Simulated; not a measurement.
## Na$_{2}$N: single-point calculation

Na$_{2}$N (P6/mmm, 6 atoms in the cell), computed with DFT PBE, scalar-relativistic, plane waves, PAW, spin-polarised.

The structure was made by a generator, so it may or may not be a known phase. Figures and captions count atoms from 1; the log counts them from 0 in places.

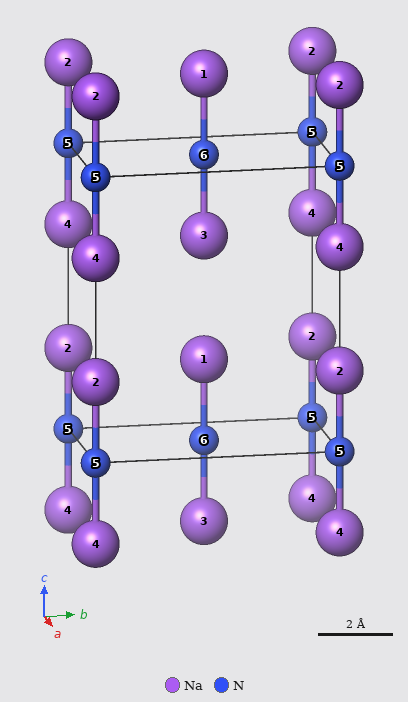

Figure 1. The structure as given in the input (ball-and-stick view of the cell of the calculation, seen slightly off an axis; atoms are numbered from 1 in the order of the input). Near neighbours in the crystal (not all of them lie inside the picture): Na has 1 N at 2.26 Å; N has 2 Na at 2.26 Å.

The input
```yaml
crystal:
  lattice:
    - [3.8947220592, 0.0, 0.0]
    - [0.0, 6.7458564878, 0.0]
    - [0.0, 0.0, 7.9902171904]
  atoms:
    - { symbol: Na, position: [0.5, 0.5, 0.2833319407] }
    - { symbol: Na, position: [0.0, 0.0, 0.2833319407] }
    - { symbol: Na, position: [0.5, 0.5, 0.7166680593] }
    - { symbol: Na, position: [0.0, 0.0, 0.7166680593] }
    - { symbol: "N", position: [0.0, 0.0, 0.0], spin: 1.68 }
    - { symbol: "N", position: [0.5, 0.5, 0.0], spin: 1.68 }
basis:
  ecutwfc: 420
kpoints:
  mp_grid: { grid: [6, 4, 4] }
hamiltonian:
  xc: pbe
scf:
  occupations: { method: gaussian, width: 0.2 }
  lower_state_search: "off"
output:
  forces: true
  stress: true
  eigenvalues: true
  populations: true
magnetization:
  spin_polarized: true
```

Hardware: 1 thread of Arm Neoverse V2, 24 GiB of memory available, shared host.

Command:
```bash
dft run input.yaml --threads 1 --pin off --max-ram 2048MiB --backend cpu --events-out ev --progress --plain --runs-dir out
```

Log
```
Engine: dft, aarch64-unknown-linux-gnu
Pseudopotentials: kind: paw
Pseudopotential: Na, paw, valence charge 9, recommended cutoff 420 eV (normal), Na.paw
Pseudopotential: N, paw, valence charge 5, recommended cutoff 420 eV (normal), N.paw
Functional definition: PBE
  parameter kappa = 0.804
  parameter beta = 0.06672455060314922
  exchange = pbe_x(kappa = kappa, mu = beta*pi^2/3)
  correlation = pbe_c(beta = beta)
Crystal: 6 atoms, lattice volume = 209.929 Å³
Basis set: ecut = 420 eV, 4125 PW (Γ), exchange–correlation on 54×96×108 points (8 copies of the dense FFT grid, shifted against one another)
Bands: 31, of which v1, the nominal top of the filled ones, is band 23 counted from 1 (22 counted from 0)
Symmetry: 16 space group operations
Space group: P6/mmm (ITA 191), of the structure as read, at distance tolerance 5.9e-5 Å
Magnetic group: BNS 191.233 (UNI 1463), of the structure as read, at distance tolerance 5.9e-5 Å
k-points: 36 of 96
Non-local potential: Na, projectors of the file, l = 0: 3, l = 1: 2, l = 2: 1
Non-local potential: N, projectors of the file, l = 0: 2, l = 1: 2, l = 2: 1
PAW form: soft (Blöchl's): semilocal exchange-correlation on the pseudo side does not see the compensation charge
PAW one-centre angular grid: Na, 110 points (default); XC on 64 Gauss nodes
PAW one-centre angular grid: N, 110 points (default); XC on 64 Gauss nodes
Initial density: superposition of atomic densities (chi_scale 0.1, normalization cell, long waves kept (reshape's long-wave potential 1.00 eV rms))
Starting moments: Σ|m| = 3.36 μB on 2 of 6 sites
Initial wavefunctions: pseudopotential atomic-orbital guess
Functional: x = pbe(κ = 0.804, μ = 0.2195149727645171), c = pbe(β = 0.06672455060314922)
SCF iter   1: F=—  HF=-6710.406225 eV  |F-HF|=—  |Δ(HF+E_count)|=         —  Δρ=4.65e-2 (↑4.65e-2 ↓4.33e-2)  dr2=4.87e1  dr2_m=2.93e-2  M=3.811 μB ∫|m|=4.012 μB  β_m=0.30  ethr=3.10e-3  ⟨swp⟩=6.1  Hψ=9776  notcnv=0
preconditioner: auto → Kerker (q_TF=auto, 2.118 Å⁻¹)  [metal: Δε(μ)=0.014 eV  Ē_g=3.035 eV  σ=0.200 eV  W_gap=0.04  n_scr=38 (ndim 8)  ℏωp=8.1 eV  f_vac=0.000  D(μ)=6.22/eV (n_scr^D=42)]
spin=Collinear: Kerker preconditioning applied to the charge; magnetization (m = ρ↑ − ρ↓) channel mixes plain (no charge-response kernel on spin).
SCF iter   2: F=—  HF=-6706.461739 eV  |F-HF|=—  |Δ(HF+E_count)|=    3.94e0  Δρ=2.34e-2 (↑1.81e-2 ↓2.34e-2)  dr2=3.40e0  dr2_m=5.46e-1  M=4.488 μB ∫|m|=4.679 μB  β_m=1.00  ethr=3.10e-3  ⟨swp⟩=3.7  Hψ=4896  notcnv=0  defer=84
SCF iter   3: F=—  HF=-6706.485287 eV  |F-HF|=—  |Δ(HF+E_count)|=   2.35e-2  Δρ=1.27e-2 (↑8.89e-3 ↓1.27e-2)  dr2=2.41e0  dr2_m=2.73e-2  M=4.438 μB ∫|m|=4.637 μB  β_m=1.00  ethr=3.10e-3  ⟨swp⟩=2.0  Hψ=3345  notcnv=0  defer=94
SCF iter   4: F=—  HF=-6705.905871 eV  |F-HF|=—  |Δ(HF+E_count)|=   5.79e-1  Δρ=1.15e-2 (↑1.15e-2 ↓8.60e-3)  dr2=4.47e-1  dr2_m=2.86e-2  M=4.018 μB ∫|m|=4.354 μB  β_m=0.30  ethr=3.10e-3  ⟨swp⟩=2.6  Hψ=4074  notcnv=0  defer=104
Mixer restart at iter 4: flushing history
spin-set hold released at iteration 4 (site moments contracting): the magnetisation degrees of freedom join the quasi-Newton model from the next iteration; the mixer history was flushed
SCF iter   5: F=—  HF=-6705.904480 eV  |F-HF|=—  |Δ(HF+E_count)|=   1.39e-3  Δρ=7.48e-3 (↑7.48e-3 ↓5.84e-3)  dr2=1.87e-1  dr2_m=2.70e-2  M=3.928 μB ∫|m|=4.275 μB  β_m=0.52  ethr=9.73e-4  ⟨swp⟩=1.3  Hψ=2820  notcnv=0  defer=112
SCF iter   6: F=—  HF=-6705.968735 eV  |F-HF|=—  |Δ(HF+E_count)|=   6.43e-2  Δρ=2.89e-3 (↑2.89e-3 ↓1.78e-3)  dr2=5.88e-2  dr2_m=5.55e-3  M=3.894 μB ∫|m|=4.231 μB  β_m=0.65  ethr=4.07e-4  ⟨swp⟩=2.2  Hψ=3337  notcnv=0  defer=112
SCF iter   7: F=—  HF=-6705.991908 eV  |F-HF|=—  |Δ(HF+E_count)|=   2.32e-2  Δρ=1.29e-3 (↑8.35e-4 ↓1.29e-3)  dr2=2.31e-2  dr2_m=1.09e-3  M=3.856 μB ∫|m|=4.184 μB  β_m=0.82  ethr=1.28e-4  ⟨swp⟩=1.3  Hψ=2192  notcnv=0  defer=112
SCF iter   8: F=—  HF=-6706.002487 eV  |F-HF|=—  |Δ(HF+E_count)|=   1.06e-2  Δρ=6.03e-4 (↑6.02e-4 ↓6.03e-4)  dr2=1.41e-2  dr2_m=3.82e-5  M=3.849 μB ∫|m|=4.166 μB  β_m=0.84  ethr=5.01e-5  ⟨swp⟩=2.0  Hψ=2631  notcnv=0  defer=112
SCF iter   9: F=—  HF=-6706.002129 eV  |F-HF|=—  |Δ(HF+E_count)|=   3.57e-4  Δρ=4.04e-4 (↑1.58e-4 ↓4.04e-4)  dr2=7.29e-4  dr2_m=9.02e-5  M=3.819 μB ∫|m|=4.129 μB  β_m=0.92  ethr=3.06e-5  ⟨swp⟩=2.1  Hψ=2501  notcnv=0  defer=112
SCF iter  10: F=—  HF=-6706.002199 eV  |F-HF|=—  |Δ(HF+E_count)|=   6.98e-5  Δρ=1.15e-4 (↑1.15e-4 ↓1.07e-4)  dr2=1.36e-4  dr2_m=5.34e-6  M=3.816 μB ∫|m|=4.126 μB  β_m=0.96  ethr=1.59e-6  ⟨swp⟩=2.0  Hψ=2663  notcnv=0  defer=114
SCF iter  11: F=—  HF=-6706.002189 eV  |F-HF|=—  |Δ(HF+E_count)|=   9.96e-6  Δρ=2.17e-5 (↑1.39e-5 ↓2.17e-5)  dr2=2.59e-6  dr2_m=3.48e-7  M=3.814 μB ∫|m|=4.123 μB  β_m=0.98  ethr=2.96e-7  ⟨swp⟩=2.0  Hψ=2410  notcnv=0  defer=115
SCF iter  12: F=—  HF=-6706.001706 eV  |F-HF|=—  |Δ(HF+E_count)|=   4.83e-4  Δρ=1.33e-5 (↑1.33e-5 ↓7.07e-6)  dr2=3.13e-7  dr2_m=7.03e-8  M=3.814 μB ∫|m|=4.124 μB  β_m=0.99  ethr=5.63e-9  ⟨swp⟩=2.6  Hψ=4019  notcnv=0  defer=123
SCF iter  13: F=-6706.001707 eV  HF=-6706.001707 eV  |F-HF|=1.21e-8  |Δ(HF+E_count)|=   7.33e-7  Δρ=2.86e-6 (↑1.61e-6 ↓2.86e-6)  dr2=6.03e-8  dr2_m=3.09e-9  M=3.814 μB ∫|m|=4.124 μB  ethr=2.17e-10  ⟨swp⟩=10.1  Hψ=9828  notcnv=0
SCF 1 converged in 13 iterations: F = -6706.001707 eV  dr2 = 6.03e-8
  greatest PAW one-centre occupation: 0.999 electrons in one spin orbital (limit 2), on the Na atom at site 3 (counted from 0), in its partial waves of l = 0
```

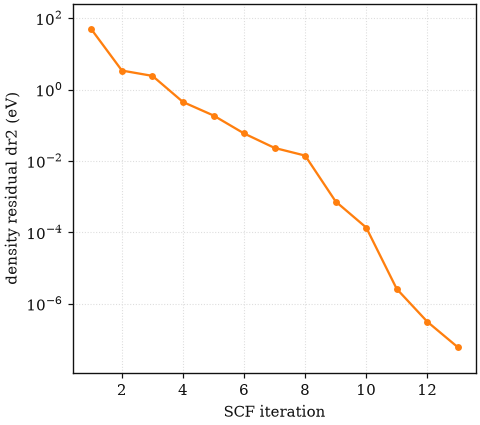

Figure 2. Convergence of the self-consistent field: density residual dr2 against the SCF iteration. The residual falls at every step.

```
SCF converged after 13 iterations
Magnetization: 3.8140 μB (24.9070 up, 21.0930 down)
Absolute magnetization: 4.1257 μB (∫|ρ↑−ρ↓|, with the PAW one-centre terms)
Spin contamination: 0.1745 ħ² per cell (⟨S²⟩ above its minimum at these occupations)
Per-site moments (μB) at R_I (Å): [(-0.0039180865078994286, 0.933852044057845), (-0.003918086507899369, 0.933852044057845), (-0.0039180865078996705, 0.9338520440578452), (-0.0039180865078996775, 0.9338520440578452), (1.5328804110273992, 0.933852044057845), (1.5328804110273992, 0.933852044057845)]
Free energy (F): -6706.001707 eV
Harris-Foulkes:  -6706.001707 eV  (|F-HF|=1.21e-8)
Internal energy: -6705.944812 eV  (E = F + TS)
E sigma→0 (E₀):  -6705.973260 eV
Entropy (-TS):   -0.056895 eV (-9.482 meV/atom)
Fermi energy:    0.527783 eV
--- Per-component energies (eV) ---
  E_band       = -1041.897628
  E_kinetic    = 726.895467
  E_local      = -6654.401734  (includes V_loc(G=0)·N_el)
  E_nonlocal   = 556.004926
  E_hartree    = 2434.548024
  E_xc         = -269.131569
  E_vxc        = -343.325371  (∫ρ·V_xc dr)
  E_paw        = -1305.647173  (= ΣΔE_a)
  E_vpaw       = -196.172835  (= ΣTr[D̂ρ^β])
  E_aug_tail   = 0.000010  (compensation charges beyond the density's cutoff)
  E_ewald      = -2194.212765
  E_smearing   = -0.056895  (= −TS)
  E_closure    = -0.000000  (closes the sum)
  Σ components = -6706.001707   (vs F -6706.001707, Δ=0.00e0)
--- Forces (eV/Å), atoms counted from 1 ---
  atom   1  Na     0.00000000     0.00000000    -0.01519282
  atom   2  Na     0.00000000     0.00000000    -0.01519282
  atom   3  Na     0.00000000     0.00000000     0.01519282
  atom   4  Na     0.00000000     0.00000000     0.01519282
  atom   5  N      0.00000000     0.00000000    -0.00000000
  atom   6  N     -0.00000000    -0.00000000    -0.00000000
  max |Σ_I F_I| component: 3.47e-18 eV/Å
--- Stress (GPa, compression-positive) ---
        0.064254      -0.000000       0.000000
        0.000000      -0.005727       0.000000
        0.000000       0.000000      -0.046472
  P = ⅓ Tr σ = 0.0040 GPa (0.040 kbar)
--- Band table (eV; the first three rows and the last of 72) ---
  k-point 0 ↑: bands = ["-51.9359", "-51.9352", "-51.9349", "-51.9343", "-23.8999", "-23.8971", "-23.8873", "-23.8850", "-23.8831", "-23.8829", "-23.8810", "-23.8808", "-23.8063", "-23.8035", "-23.7778", "-23.7759", "-12.6666", "-12.5136", "-2.0385", "-1.5163", "-1.3435", "-1.2304", "-1.0457", "-1.0432", "-0.9674", "1.9408", "1.9989", "2.2156", "3.7558", "4.0480", "5.5276"]
  k-point 1 ↑: bands = ["-51.9359", "-51.9352", "-51.9349", "-51.9343", "-23.8997", "-23.8972", "-23.8872", "-23.8851", "-23.8830", "-23.8828", "-23.8811", "-23.8809", "-23.8033", "-23.8007", "-23.7807", "-23.7788", "-12.6663", "-12.5134", "-2.0361", "-1.8443", "-1.2303", "-1.0456", "-1.0431", "-0.9859", "-0.8491", "1.6660", "1.8831", "2.0930", "4.2021", "4.4921", "5.1161"]
  k-point 2 ↑: bands = ["-51.9359", "-51.9352", "-51.9349", "-51.9343", "-23.8996", "-23.8974", "-23.8871", "-23.8852", "-23.8829", "-23.8827", "-23.8812", "-23.8810", "-23.7992", "-23.7967", "-23.7849", "-23.7827", "-12.6659", "-12.5131", "-2.0337", "-1.9855", "-1.2303", "-1.0455", "-1.0430", "-1.0039", "-0.4764", "1.1933", "1.8301", "2.1957", "4.3625", "4.8175", "5.4568"]
  k-point 35 ↓: bands = ["-51.9396", "-51.9396", "-51.9387", "-51.9387", "-23.9073", "-23.9073", "-23.9050", "-23.9050", "-23.8943", "-23.8943", "-23.8924", "-23.8924", "-23.7998", "-23.7998", "-23.7834", "-23.7834", "-9.6939", "-9.6939", "0.0548", "0.0548", "0.5853", "0.5853", "1.7374", "1.7374", "2.0440", "2.0440", "2.2836", "2.2836", "4.6010", "4.6010", "4.7762"]
--- Löwdin populations: 6 sites ---
  site symbol       q [e]    m [muB]
     0     Na      8.6048    -0.0616
     1     Na      8.6048    -0.0616
     2     Na      8.6048    -0.0616
     3     Na      8.6048    -0.0616
     4      N      5.6509     2.0377
     5      N      5.6509     2.0377
  spilling = 0.006071 (of n_electrons = 46.000000)
```

File populations.tsv
```
# site	symbol	l	j	q_up	q_dn
# orbitals = lowdin
# n_electrons = 46.000000
# spilling = 0.006071
0	Na	0_2S	-	0.997468	0.997294
0	Na	0_3S	-	0.274886	0.337076
0	Na	1_2P	-	2.999247	2.998788
1	Na	0_2S	-	0.997468	0.997294
1	Na	0_3S	-	0.274886	0.337076
1	Na	1_2P	-	2.999247	2.998788
2	Na	0_2S	-	0.997468	0.997294
2	Na	0_3S	-	0.274886	0.337076
2	Na	1_2P	-	2.999247	2.998788
3	Na	0_2S	-	0.997468	0.997294
3	Na	0_3S	-	0.274886	0.337076
3	Na	1_2P	-	2.999247	2.998788
4	N	0_2S	-	0.962852	0.949354
4	N	1_2P	-	2.881428	0.857227
5	N	0_2S	-	0.962852	0.949354
5	N	1_2P	-	2.881428	0.857227
```

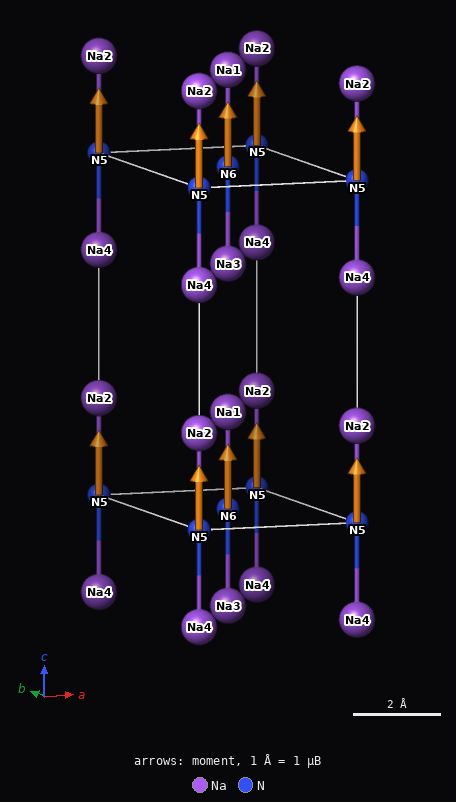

Figure 3. Magnetic moments of the sites as orange arrows (ball-and-stick view of the cell of the calculation, seen slightly off an axis; atoms are numbered from 1 in the order of the input); small moments hardly show. The run is collinear, so the axis drawn is arbitrary. Site moments: N5, N6 (1.53 μB). They are counted near the atoms and needn't add up to the moment of the cell.

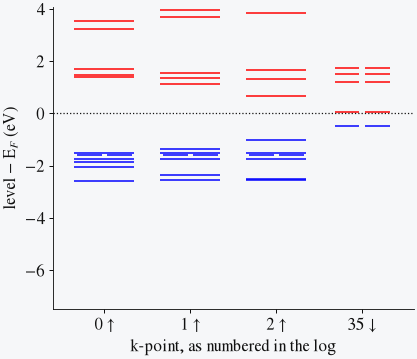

Figure 4. Kohn–Sham levels near the Fermi level (dotted) at the few k-points that the log prints; levels within 0.02 eV of each other stand side by side. The system is metallic on the full mesh.

Results in brief

- outcome: converged
- space group (tolerance 0.01 Å): P6/mmm (191)
- electrons treated: 46
- free energy: −6706.0017 eV
- Fermi energy: 0.528 eV
- gap on the k-point mesh: none (metallic)
- net moment of the cell: 3.81 μB
- integrated absolute moment: 4.13 μB
- pressure: 0.00 GPa
- largest force (length of the vector): 0.015 eV/Å
- wall time: 25 s
- peak memory: 0.6 GiB
